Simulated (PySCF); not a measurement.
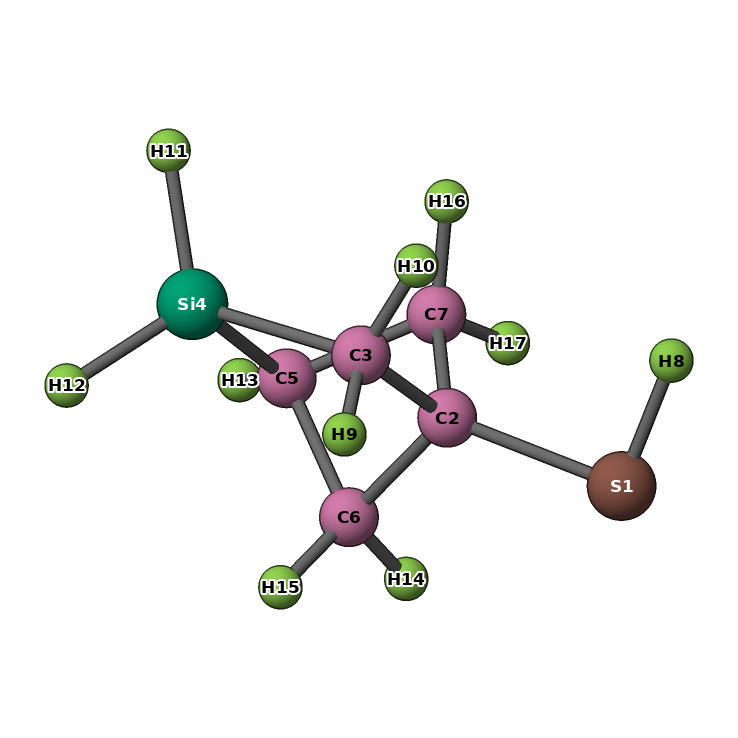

The questions are on Mulliken charges. Computed geometry: GFN2-xTB optimisation. No frequency run is at hand to confirm it as a minimum. Method: PBE0/pcSseg-1, gas phase (PySCF 2.14.0).

Give the Mulliken charges atom by atom.

```json
{"atom": "S1", "value (e)": "−0.03"}
{"atom": "C2", "value (e)": "−0.59"}
{"atom": "C3", "value (e)": "−0.33"}
{"atom": "Si4", "value (e)": "0.63"}
{"atom": "C5", "value (e)": "−0.48"}
{"atom": "C6", "value (e)": "−0.06"}
{"atom": "C7", "value (e)": "−0.04"}
{"atom": "H8", "value (e)": "0.13"}
{"atom": "H9", "value (e)": "0.15"}
{"atom": "H10", "value (e)": "0.14"}
{"atom": "H11", "value (e)": "−0.07"}
{"atom": "H12", "value (e)": "−0.07"}
{"atom": "H13", "value (e)": "0.11"}
{"atom": "H14", "value (e)": "0.13"}
{"atom": "H15", "value (e)": "0.13"}
{"atom": "H16", "value (e)": "0.12"}
{"atom": "H17", "value (e)": "0.13"}
```

Mulliken values depend strongly on the basis set and can even reverse the polarity of a bond. The geometry is semi-empirical. Around Si such bond lengths and angles can be off by a tenth of an ångström or more and by several degrees, and values that hang on the shape move with them.

Run time: the PBE0/pcSseg-1 NMR shielding run behind this (17 atoms in its input) took 66 s (wall time) on one thread of Arm Neoverse N1, with a peak memory of 0.84 GiB. The host was shared, so the time is rough.
